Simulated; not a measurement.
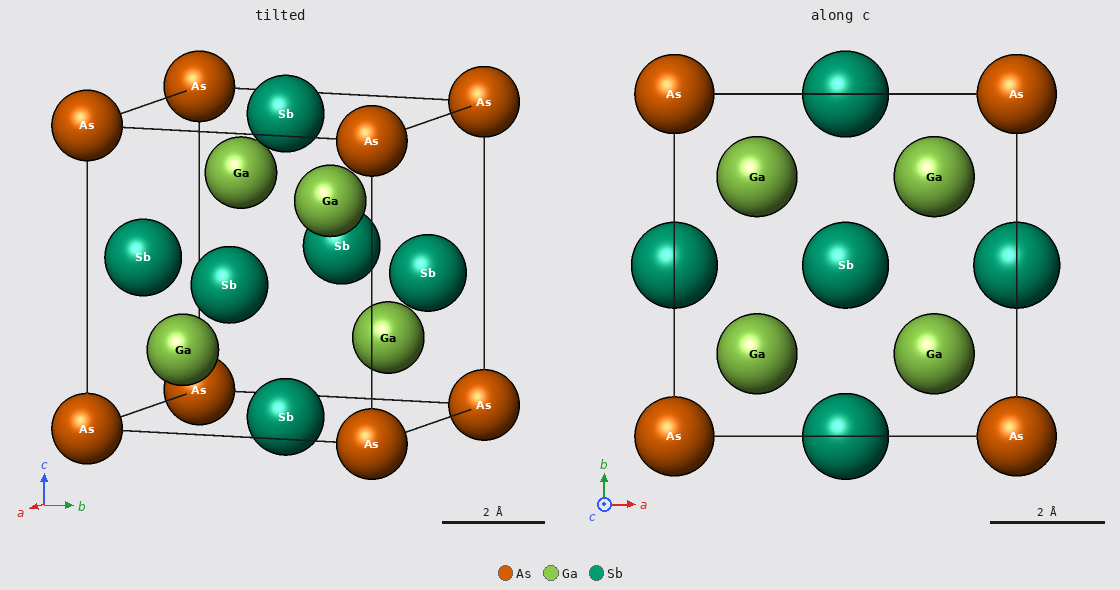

The crystal in a spheres-only representation, seen slightly off an axis and along the c axis. Atoms at the boundary of the conventional unit cell (the box) are drawn once for each face, edge or corner they touch.

Ga₄Sb₃As, space group P-43m (No. 215), a = 6.019 Å, b = 6.019 Å, c = 6.019 Å, α = 90.00°, β = 90.00°, γ = 90.00°. Origin of the cell: a structure type filled with these elements by a generator (whether the compound takes this form wasn't checked). Earlier steps of the study may have refined or changed the cell and positions. The program was used for an electronic-structure calculation on it.

This one geometry was computed with an electronic-structure code (DFT, plane waves, PAW) at four levels of theory: PBE with spin-orbit coupling, PBE, HSE06 and r2SCAN. It was relaxed beforehand with r2SCAN.

**Which level gives the highest pressure at this volume, and what does that say about its equilibrium volume?**

Highest: PBE with spin-orbit coupling (2.2 GPa) and PBE (2.2 GPa), which points to the largest equilibrium volume. Lowest, with the smallest volume: HSE06 (0.2 GPa) and r2SCAN (0.0 GPa). Levels within 0.5 GPa of each other can't be told apart.

**How does the band gap change with the level of theory?**

PBE with spin-orbit coupling: a metal; PBE: a metal; r2SCAN: a gap of 0.13 eV, indirect; HSE06: a gap of 0.45 eV, indirect.

**Collect the results in a table.**

| level | cutoff (eV) | k-mesh of the run's cell | gap (eV) | pressure (GPa) |
| --- | --- | --- | --- | --- |
| PBE with spin-orbit coupling | 420 | 4×4×4 | metal | 2.2 |
| PBE | 420 | 4×4×4 | metal | 2.2 |
| HSE06 | 420 | 4×4×4 | 0.45 | 0.2 |
| r2SCAN | 500 | 4×4×4 | 0.13 | 0.0 |

Gaps are taken on the k-mesh, the band path or extra points of each run.

Time and hardware: 4 timed runs behind this (inputs of 8 atoms) needed 8.1 s to 2.9 min of wall time each, on 4 threads of Arm Neoverse V2. For example: r2SCAN single point, 8.1 s; PBE band structure, 13 s; HSE06 single point, 2.9 min. Launch command: `dft run input.yaml --threads 4 --pin off --max-ram 6451MiB --backend cpu --events-out ev --progress --plain --runs-dir out`. Each time covers all that its run computed. The hosts were shared with other jobs. The program was a development build.
